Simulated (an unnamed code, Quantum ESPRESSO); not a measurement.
# Conductance against width: vacuum gaps between two Cu(111) faces, part 3 of 6

Aim: how the conductance falls as the barrier grows, for vacuum gaps between two Cu(111) faces.

Quantum ESPRESSO 7.5; plane-wave DFT, PBE, PseudoDojo norm-conserving pseudopotentials; cross-check by the unnamed code with PAW datasets.

So far. Step 2 (Ground state, 3 Å): The run needed 13 iterations to bring the estimated error under 1e-07 Ry; the largest force on any atom, held or free, is 0.51 eV/Å.

In doubt: a PseudoDojo file used here is known to give poor structures and forces (steps 5, 6), which bears on pressures, cells, forces and phonons.

### 4. Cross-check with the unnamed code, 3 Å

As a check, the same structure is run in the unnamed code.

Level of this step: plane-wave DFT, PBE, unnamed-code PAW (unnamed code).

input.yaml

```yaml
crystal:
  lattice:
    - [2.5738686835, 0.0, 0.0]
    - [1.2869343418, 2.2290356659, 0.0]
    - [0.0, 0.0, 26.1171047784]
  atoms:
    - { symbol: Cu, position: [0.0, 0.0, 0.0] }
    - { symbol: Cu, position: [0.333333333, 0.333333333, 0.0804666136] }
    - { symbol: Cu, position: [0.666666667, 0.666666667, 0.1609332273] }
    - { symbol: Cu, position: [0.0, 0.0, 0.2413998409] }
    - { symbol: Cu, position: [0.333333333, 0.333333333, 0.3218664546] }
    - { symbol: Cu, position: [0.666666667, 0.666666667, 0.4023330682] }
    - { symbol: Cu, position: [0.0, 0.0, 0.5172003181] }
    - { symbol: Cu, position: [0.333333333, 0.333333333, 0.5976669318] }
    - { symbol: Cu, position: [0.666666667, 0.666666667, 0.6781335454] }
    - { symbol: Cu, position: [0.0, 0.0, 0.7586001591] }
    - { symbol: Cu, position: [0.333333333, 0.333333333, 0.8390667727] }
    - { symbol: Cu, position: [0.666666667, 0.666666667, 0.9195333864] }
kpoints:
  mp_grid: { grid: [11, 11, 1] }
hamiltonian:
  xc: pbe
scf:
  occupations: { method: fermi_dirac, width: 0.1 }
  convergence: { dr2_threshold: 1.0e-08 }
output:
  transmission: { leads: [[0, 3]], e_range: [-0.4, 0.4], de: 0.4, kmesh: [16, 16] }
  write_potential: true
  write_density: true
  volumetric_format: npy
  elf: true
```

Launch:

```bash
$ dft run input.yaml --threads 8 --pin off --max-ram 16384MiB --backend cpu --events-out ev --progress --plain --runs-dir out
```

Numbers of over 12 decimals in the logs are rounded to 6 here.

What it wrote:

```text
Engine: dft, aarch64-unknown-linux-gnu
Pseudopotentials: kind: paw
Pseudopotential: Cu, paw, valence charge 19, recommended cutoff 420 eV (normal), Cu.paw
Functional definition: PBE
  parameter kappa = 0.804
  parameter beta = 0.066725
  exchange = pbe_x(kappa = kappa, mu = beta*pi^2/3)
  correlation = pbe_c(beta = beta)
Crystal: 12 atoms, lattice volume = 149.840 Å³
Basis set: ecut = 420 eV, 2985 PW (Γ)
Bands: 137, of which v1, the nominal top of the filled ones, is band 114 counted from 1 (113 counted from 0)
Symmetry: 12 space group operations
Space group: P-3m1 (ITA 164), of the structure as read, at distance tolerance 5.3e-5 Å
k-points: 16 of 121
Non-local potential: Cu, projectors of the file, l = 0: 3, l = 1: 2, l = 2: 3, l = 3: 1
PAW form: soft (Blöchl's): semilocal exchange-correlation on the pseudo side does not see the compensation charge
PAW one-centre angular grid: Cu, 590 points (default); XC on 64 Gauss nodes
Initial density: superposition of atomic densities (neutral atoms: chi_scale 0, normalization atom), corrected by the library's trained network
Initial wavefunctions: pseudopotential atomic-orbital guess
Functional: x = pbe(κ = 0.804, μ = 0.219515), c = pbe(β = 0.066725)
SCF iter   1: F=—  HF=-79501.633180 eV  |F-HF|=—  |Δ(HF+E_count)|=         —  Δρ=3.32e-3  dr2=4.30e-1  ethr=1.77e-3  ⟨swp⟩=4.8  Hψ=6847  notcnv=0  defer=122
preconditioner: auto → Kerker (q_TF=auto, 2.926 Å⁻¹)  [metal: Δε(μ)=0.090 eV  Ē_g=10.209 eV  σ=0.100 eV  W_gap=0.21  n_scr=66 (ndim 8)  ℏωp=34.9 eV  f_vac=0.007  D(μ)=4.18/eV (n_scr^D=18)]
SCF iter   2: F=—  HF=-79501.630455 eV  |F-HF|=—  |Δ(HF+E_count)|=   2.73e-3  Δρ=1.61e-3  dr2=2.56e-1  ethr=1.88e-4  ⟨swp⟩=1.1  Hψ=2531  notcnv=0  defer=139
SCF iter   3: F=—  HF=-79501.627149 eV  |F-HF|=—  |Δ(HF+E_count)|=   3.31e-3  Δρ=2.25e-3  dr2=1.15e-1  ethr=1.12e-4  ⟨swp⟩=1.0  Hψ=1993  notcnv=0  defer=139
SCF iter   4: F=—  HF=-79501.624488 eV  |F-HF|=—  |Δ(HF+E_count)|=   2.66e-3  Δρ=5.59e-4  dr2=1.36e-3  ethr=5.04e-5  ⟨swp⟩=1.0  Hψ=1993  notcnv=0  defer=139
SCF iter   5: F=—  HF=-79501.624588 eV  |F-HF|=—  |Δ(HF+E_count)|=   9.99e-5  Δρ=1.45e-4  dr2=1.02e-3  ethr=5.96e-7  ⟨swp⟩=1.1  Hψ=2151  notcnv=0  defer=139
SCF iter   6: F=—  HF=-79501.624561 eV  |F-HF|=—  |Δ(HF+E_count)|=   2.69e-5  Δρ=1.05e-4  dr2=8.96e-5  ethr=4.45e-7  ⟨swp⟩=1.0  Hψ=1993  notcnv=0  defer=139
SCF iter   7: F=—  HF=-79501.624585 eV  |F-HF|=—  |Δ(HF+E_count)|=   2.45e-5  Δρ=1.30e-4  dr2=8.46e-5  ethr=3.93e-8  ⟨swp⟩=2.0  Hψ=2953  notcnv=0  defer=139
SCF iter   8: F=—  HF=-79501.624586 eV  |F-HF|=—  |Δ(HF+E_count)|=   1.03e-6  Δρ=2.18e-5  dr2=3.99e-6  ethr=3.71e-8  ⟨swp⟩=1.8  Hψ=2692  notcnv=0  defer=139
SCF iter   9: F=—  HF=-79501.624559 eV  |F-HF|=—  |Δ(HF+E_count)|=   2.67e-5  Δρ=9.89e-6  dr2=8.52e-7  ethr=1.75e-9  ⟨swp⟩=2.3  Hψ=2878  notcnv=0  defer=142
SCF iter  10: F=—  HF=-79501.624559 eV  |F-HF|=—  |Δ(HF+E_count)|=   2.76e-8  Δρ=8.15e-6  dr2=1.04e-7  ethr=3.74e-10  ⟨swp⟩=1.2  Hψ=2051  notcnv=0  defer=142
SCF iter  11: F=—  HF=-79501.624559 eV  |F-HF|=—  |Δ(HF+E_count)|=   1.87e-8  Δρ=3.44e-6  dr2=8.59e-8  ethr=4.58e-11  ⟨swp⟩=2.1  Hψ=3052  notcnv=0  defer=142
SCF iter  12: F=—  HF=-79501.624559 eV  |F-HF|=—  |Δ(HF+E_count)|=   3.32e-9  Δρ=1.77e-6  dr2=2.28e-8  ethr=3.77e-11  ⟨swp⟩=1.0  Hψ=1993  notcnv=0  defer=142
SCF iter  13: F=-79501.624559 eV  HF=-79501.624559 eV  |F-HF|=7.33e-9  |Δ(HF+E_count)|=   1.05e-9  Δρ=1.22e-6  dr2=6.93e-9  ethr=4.39e-12  ⟨swp⟩=7.8  Hψ=7177  notcnv=0
SCF 1 converged in 13 iterations: F = -79501.624559 eV  dr2 = 6.93e-9
  greatest PAW one-centre occupation: 1.000 electrons in one spin orbital (limit 2), on the Cu atom at site 6 (counted from 0), in its partial waves of l = 0
transmission: 104 of 990 steps passed
transmission: 200 of 990 steps passed
[...]
transmission: 990 of 990 steps passed
SCF converged after 13 iterations
Free energy (F): -79501.624559 eV
Harris-Foulkes:  -79501.624559 eV  (|F-HF|=7.33e-9)
Internal energy: -79501.491430 eV  (E = F + TS)
E sigma→0 (E₀):  -79501.557995 eV
Entropy (-TS):   -0.133130 eV (-11.094 meV/atom)
Fermi energy:    15.655643 eV
--- Per-component energies (eV) ---
  E_band       = -4552.963064
  E_kinetic    = 3594.433800
  E_local      = -53984.634395  (includes V_loc(G=0)·N_el)
  E_nonlocal   = 4683.988876
  E_hartree    = 23984.261565
  E_xc         = -1070.810281
  E_vxc        = -1381.557881  (∫ρ·V_xc dr)
  E_paw        = -19960.743575  (= ΣΔE_a)
  E_vpaw       = -5433.727383  (= ΣTr[D̂ρ^β])
  E_aug_tail   = 0.003098  (compensation charges beyond the density's cutoff)
  E_ewald      = -36747.990518
  E_smearing   = -0.133130  (= −TS)
  E_closure    = -0.000000  (closes the sum)
  Σ components = -79501.624559   (vs F -79501.624559, Δ=0.00e0)
--- Band table (eV; the first three rows and the last of 16) ---
  k-point 0: bands = [... 110 lower, 13.7922, 13.8864, 13.8864, 13.9771, 13.9771, 14.0400, 14.0400, 14.0652, ... 19 higher]
  k-point 1: bands = [... 110 lower, 13.8547, 13.8975, 13.9721, 13.9761, 14.0496, 14.0653, 14.1523, 14.6541, ... 19 higher]
  k-point 2: bands = [... 110 lower, 13.8985, 13.9966, 14.0492, 14.0784, 14.1237, 14.3552, 14.7013, 15.5792, ... 19 higher]
  k-point 15: bands = [... 110 lower, 18.0350, 18.0731, 18.1877, 18.3349, 18.4975, 18.8415, 18.9364, 19.5550, ... 19 higher]
--- Transmission ---
  basis      : 55 plane waves across, 33 finite elements along
  points     : 30, standing for a mesh of 16 x 16
  energies   : 3 from -0.400000 to 0.400000 eV about the Fermi level, 0.400000 eV apart; the leads are filled to 0.000000 eV, and channels, transmission and decay are at 0.000000 eV
  crystal 0  : Cu3, at the sites [0, 3], period 6.3047 Å, over 25.22 Å; its Hamiltonian steps by up to 1018.8 meV: too much for a lead, lay more layers or, if its atoms are ordered, name the step of that order
    offset         : up to 0.0000 Å between an atom of the period and one for which it stands
    channels       : 8.085938e-1 a spin
    conductance    : none, the energies end too early or step too widely for 300 K: set another output.transmission.e_range or a lower de, or, where they end at an eighth of basis.ecutwfc, a higher one
    slowest decay  : 0.1350 /Å at (0.0625, 0.0000)
  junction   : crystal 0 to crystal 0, -0.35 to 19.46 Å
    transmission   : 5.346290e-1 a spin
    conductance    : none, the energies end too early or step too widely for 300 K: set another output.transmission.e_range or a lower de, or, where they end at an eighth of basis.ecutwfc, a higher one
```

The job ended after 5.8 s (8 threads of Arm Neoverse V2, shared host; peak memory 1.1 GiB; 40 s of CPU time).

Numbers from this step:

```
free energy                                  : -79501.6246 eV
energy at zero smearing                      : -79501.5580 eV
smearing term TS                             : 0.1331 eV
Fermi energy                                 : 15.66 eV
symmetry operations                          : 12
transmission at the Fermi level, one spin    : 0.5346
step of the lead's Hamiltonian over a period : 1019 meV
```

Per spin; mean over the k mesh across the current. Transmission, zone mean against energy, zero at the Fermi level:

| energy (eV) | transmission, zone mean |
| --- | --- |
| -0.400 | 0.491 |
| 0.000 | 0.535 |
| 0.400 | 0.558 |

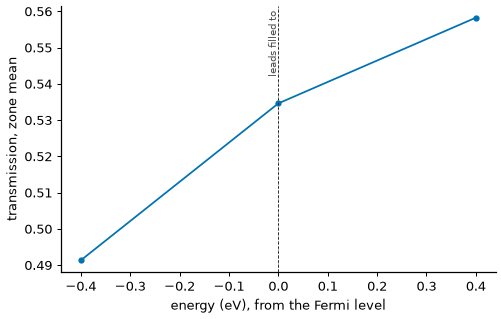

Transmission, zone mean against energy.

Per spin; mean over the k mesh across the current. The open channels, zone mean by energy, zero at the Fermi level:

```
energy (eV)  open channels, zone mean
     -0.400                     0.738
      0.000                     0.809
      0.400                     0.809
```

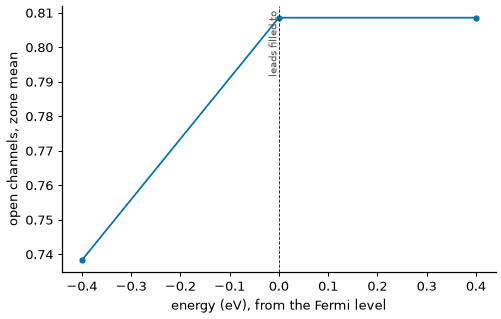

Open channels, zone mean, plotted against energy.

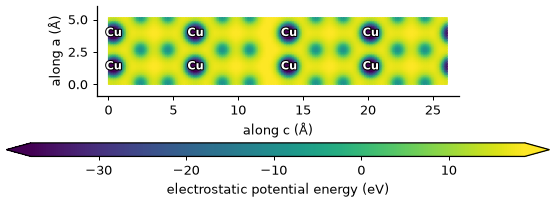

Electrostatic potential energy in the ca plane at fractional y = 0.000, with atoms of Cu within 0.2 Å of it. With pseudopotentials it is smooth inside the atoms' cores, unlike the true potential. The map starts off the cell's origin, so that atoms lie inside it.

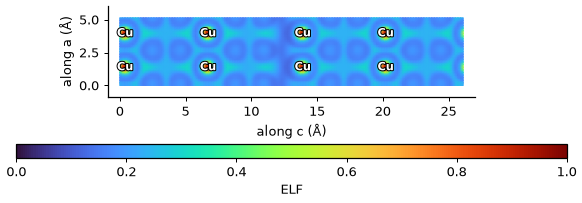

ELF in the ca plane at fractional y = 0.000, with atoms of Cu within 0.2 Å of it. It is the smooth field of the valence electrons, not physical close to the nuclei. The map starts off the cell's origin, so that atoms lie inside it.

The unnamed code finds T = 0.535 against pwcond's 0.533.

### 5. Self-consistent run, 4 Å

Level of this step: plane-wave DFT, PBE, PseudoDojo norm-conserving pseudopotentials (Quantum ESPRESSO 7.5).

j1.scf.in

```
&control
  prefix = 'j1.scf'
  outdir = './out'
  pseudo_dir = './pseudo'
  calculation = 'scf'
  tprnfor = .true.
/
&system
  ibrav = 0
  nat = 12
  ntyp = 1
  ecutwfc = 84
  ecutrho = 336
  occupations = 'smearing'
  smearing = 'mv'
  degauss = 0.01
/
&electrons
  conv_thr = 1e-07
  mixing_beta = 0.25
  electron_maxstep = 120
  mixing_mode = 'local-TF'
/
ATOMIC_SPECIES
  Cu  63.5460  Cu.dojo-sr-pbe-0.4.1-standard.upf
CELL_PARAMETERS angstrom
  2.57386868351903 0.00000000000000 0.00000000000000
  1.28693434175952 2.22903566593269 0.00000000000000
  0.00000000000000 0.00000000000000 27.11710477835262
ATOMIC_POSITIONS crystal
  Cu  0.000000000000 0.000000000000 0.000000000000
  Cu  0.333333333000 0.333333333000 0.077499238839
  Cu  0.666666667000 0.666666667000 0.154998477679
  Cu  0.000000000000 0.000000000000 0.232497716518
  Cu  0.333333333000 0.333333333000 0.309996955358
  Cu  0.666666667000 0.666666667000 0.387496194197
  Cu  0.000000000000 0.000000000000 0.535004566964
  Cu  0.333333333000 0.333333333000 0.612503805803
  Cu  0.666666667000 0.666666667000 0.690003044642
  Cu  0.000000000000 0.000000000000 0.767502283482
  Cu  0.333333333000 0.333333333000 0.845001522321
  Cu  0.666666667000 0.666666667000 0.922500761161
K_POINTS automatic
  11 11 1 0 0 0
```

Launch:

```bash
$ OMP_NUM_THREADS=1 mpirun -n 8 pw.x -nk 8 -in j1.scf.in > j1.scf.out
```

What it wrote:

```text
[banner, memory and clock lines left out]
Program PWSCF v.7.5 starts
[...]
Message from routine setup:
[...]
number of electrons       =       228.00
     number of Kohn-Sham states=          137
     kinetic-energy cutoff     =      84.0000  Ry
     charge density cutoff     =     336.0000  Ry
[...]
number of k points=    16  Marzari-Vanderbilt smearing, width (Ry)=  0.0100
[...]
Dense  grid:   109133 G-vectors     FFT dimensions: (  30,  30, 300)
[...]
Starting wfcs are  120 randomized atomic wfcs +   17 random wfcs
[...]
estimated scf accuracy    <       2.99205745 Ry
[...]
estimated scf accuracy    <       1.11218789 Ry
[...]
estimated scf accuracy    <       0.04377909 Ry
[...]
estimated scf accuracy    <       0.02935667 Ry
[...]
estimated scf accuracy    <       0.00524710 Ry
[...]
estimated scf accuracy    <       0.00164791 Ry
[...]
estimated scf accuracy    <       0.00012837 Ry
[...]
estimated scf accuracy    <       0.00003066 Ry
[...]
estimated scf accuracy    <       0.00002722 Ry
[...]
estimated scf accuracy    <       0.00000514 Ry
[...]
estimated scf accuracy    <       0.00000159 Ry
[...]
estimated scf accuracy    <       0.00000036 Ry
[...]
the Fermi energy is    15.4393 ev
!    total energy              =   -4550.52456999 Ry
     estimated scf accuracy    <          4.3E-09 Ry
     smearing contrib. (-TS)   =      -0.00001559 Ry
     internal energy E=F+TS    =   -4550.52455440 Ry
[...]
one-electron contribution =   -3908.21892935 Ry
     hartree contribution      =    2074.68215290 Ry
     xc contribution           =    -559.61738707 Ry
     ewald contribution        =   -2157.37039088 Ry
     convergence has been achieved in  13 iterations
[...]
Total force =     0.007869     Total SCF correction =     0.000472
[...]
```

Read from the output:

```
free energy  : -61913.0408 eV
Fermi energy : 15.44 eV
```

### 6. Transmission with pwcond.x, 4 Å

j1.cond.in

```
&inputcond
  outdir = './out'
  prefixt = 'j1.scf'
  tran_file = 'j1.cond.dat'
  bdl = 2.4494897430
  bds = 10.5355432286
  ikind = 1
  ewind = 4.0
  epsproj = 1e-05
  nz1 = 7
  energy0 = 0.4
  denergy = -0.4
/
30
  0.00000000 0.00000000 0.00390625
  0.00000000 0.06250000 0.02343750
  0.00000000 0.12500000 0.02343750
  0.00000000 0.18750000 0.02343750
  0.00000000 0.25000000 0.02343750
  0.00000000 0.31250000 0.02343750
  0.00000000 0.37500000 0.02343750
  0.00000000 0.43750000 0.02343750
  0.00000000 0.50000000 0.01171875
  0.06250000 0.12500000 0.02343750
  0.06250000 0.18750000 0.04687500
  0.06250000 0.25000000 0.04687500
  0.06250000 0.31250000 0.04687500
  0.06250000 0.37500000 0.04687500
  0.06250000 0.43750000 0.04687500
  0.06250000 0.50000000 0.04687500
  0.12500000 0.25000000 0.02343750
  0.12500000 0.31250000 0.04687500
  0.12500000 0.37500000 0.04687500
  0.12500000 0.43750000 0.04687500
  0.12500000 0.50000000 0.04687500
  0.12500000 0.56250000 0.02343750
  0.18750000 0.37500000 0.02343750
  0.18750000 0.43750000 0.04687500
  0.18750000 0.50000000 0.04687500
  0.18750000 0.56250000 0.04687500
  0.25000000 0.50000000 0.02343750
  0.25000000 0.56250000 0.04687500
  0.25000000 0.62500000 0.02343750
  0.31250000 0.62500000 0.02343750
3
```

Launch:

```bash
$ OMP_NUM_THREADS=1 mpirun -n 8 pwcond.x -in j1.cond.in > j1.cond.out
```

What it wrote:

```text
[banner, memory and clock lines left out]
Program PWCOND v.7.5 starts
[citation notice left out]

[...]
./out/j1.scf.save/

     IMPORTANT: XC functional enforced from input :
     Exchange-correlation= PBE
                           (   1   4   3   4   0   0   0)
     Any further DFT definition will be discarded
     Please, verify this is what you really want

     Reading collected, re-writing distributed wavefunctions

===== INPUT FILE containing all the regions =====

     GEOMETRY:

     lattice parameter (alat)  =       4.8639  a.u.
[...]
Nchannels of the left tip =            0
 Right moving states:
   k1(2pi/a)   k2(2pi/a)   E-Ef (eV)
 Left moving states:
   k1(2pi/a)   k2(2pi/a)   E-Ef (eV)

 to transmit
          E-Ef(ev), T =    0.0000000   0.0000000
---  E-Ef =   -0.4000000  k =    0.3125000   0.6250000
---  ie =          3  ik =         30
 Nchannels of the left tip =            0
 Right moving states:
   k1(2pi/a)   k2(2pi/a)   E-Ef (eV)
 Left moving states:
   k1(2pi/a)   k2(2pi/a)   E-Ef (eV)

 to transmit
          E-Ef(ev), T =   -0.4000000   0.0000000
   T_tot     0.40000      0.36343E+00
   T_tot     0.00000      0.33943E+00
   T_tot    -0.40000      0.27433E+00

[...]
```

This step gave:

| Property | Result |
| --- | --- |
| transmission at the Fermi level, one spin | 0.1697 |
| conductance | 0.1697 G₀ |

Per spin; mean over the k mesh across the current. The transmission, zone mean by energy, zero at the Fermi level:

| energy (eV) | transmission, zone mean |
| --- | --- |
| -0.400 | 0.137 |
| 0.000 | 0.170 |
| 0.400 | 0.182 |

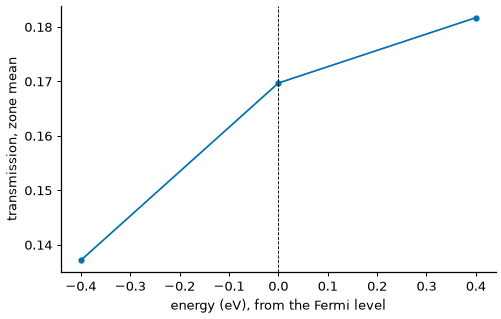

Transmission, zone mean, plotted against energy.

T goes from 0.533 to 0.170, a factor of 3.1.

### 7. The same in the unnamed code, 4 Å

Level of this step: plane-wave DFT, PBE, unnamed-code PAW (unnamed code).

input.yaml, the sections that differ from step 4:

```yaml
crystal:
  lattice:
    - [2.5738686835, 0.0, 0.0]
    - [1.2869343418, 2.2290356659, 0.0]
    - [0.0, 0.0, 27.1171047784]
  atoms:
    - { symbol: Cu, position: [0.0, 0.0, 0.0] }
    - { symbol: Cu, position: [0.333333333, 0.333333333, 0.0774992388] }
    - { symbol: Cu, position: [0.666666667, 0.666666667, 0.1549984777] }
    - { symbol: Cu, position: [0.0, 0.0, 0.2324977165] }
    - { symbol: Cu, position: [0.333333333, 0.333333333, 0.3099969554] }
    - { symbol: Cu, position: [0.666666667, 0.666666667, 0.3874961942] }
    - { symbol: Cu, position: [0.0, 0.0, 0.535004567] }
    - { symbol: Cu, position: [0.333333333, 0.333333333, 0.6125038058] }
    - { symbol: Cu, position: [0.666666667, 0.666666667, 0.6900030446] }
    - { symbol: Cu, position: [0.0, 0.0, 0.7675022835] }
    - { symbol: Cu, position: [0.333333333, 0.333333333, 0.8450015223] }
    - { symbol: Cu, position: [0.666666667, 0.666666667, 0.9225007612] }
# kpoints, hamiltonian, scf, output: as in step 4
```

Launch:

```bash
$ dft run input.yaml --threads 8 --pin off --max-ram 16384MiB --backend cpu --events-out ev --progress --plain --runs-dir out
```

What it wrote:

```text
[...]
Crystal: 12 atoms, lattice volume = 155.577 Å³
Basis set: ecut = 420 eV, 3109 PW (Γ)
Bands: 137, of which v1, the nominal top of the filled ones, is band 114 counted from 1 (113 counted from 0)
Symmetry: 12 space group operations
[...]
k-points: 16 of 121
[...]
k-point 15: bands = [... 110 lower, 17.2941, 17.3362, 17.4503, 17.6113, 17.8200, 18.1004, 18.3345, 18.7279, ... 19 higher]
--- Transmission ---
  basis      : 55 plane waves across, 34 finite elements along
  points     : 30, standing for a mesh of 16 x 16
[...]
channels       : 7.617188e-1 a spin
[...]
slowest decay  : 0.0006 /Å at (0.5000, 0.1875)
  junction   : crystal 0 to crystal 0, -0.35 to 20.46 Å
    transmission   : 1.754303e-1 a spin
[...]
[key lines of the parts left out:]
SCF converged after 11 iterations
Free energy (F): -79501.311475 eV
Fermi energy:    14.902774 eV
```

Wall time 5.9 s (8 threads); peak memory 1.1 GiB.

Numbers from this step:

* free energy: -79501.3115 eV
* energy at zero smearing: -79501.2553 eV
* smearing term TS: 0.1123 eV
* Fermi energy: 14.90 eV
* transmission at the Fermi level, one spin: 0.1754
* lead channels at the Fermi level, one spin: 0.7617
* step of the lead's Hamiltonian over a period: 1131 meV

Per spin; mean over the k mesh across the current. Table of transmission, zone mean by energy, zero at the Fermi level:

| energy (eV) | transmission, zone mean |
| --- | --- |
| -0.400 | 0.141 |
| 0.000 | 0.175 |
| 0.400 | 0.184 |

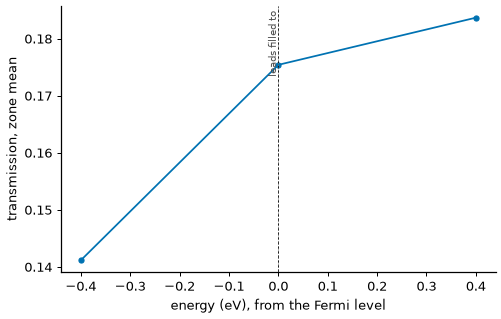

Transmission, zone mean against energy.

The unnamed code finds T = 0.175 against pwcond's 0.170.

(Continued in part 4 of 6.)

[Logs are printed without paths, hosts, clocks, repeated set-up lines and the standing remarks that a program may print on its own settings, such as how far it seeks lower states.]

[Hosts, paths, dates, database ids (printed as entryN), source tags and the programs' standing remarks are cut or masked in the printed files.]

[Maps of the electrostatic potential energy from the unnamed code leave out the sawtooth potential of an applied field or a dipole correction, so their vacuum need not be flat; planar profiles and work functions include it.]
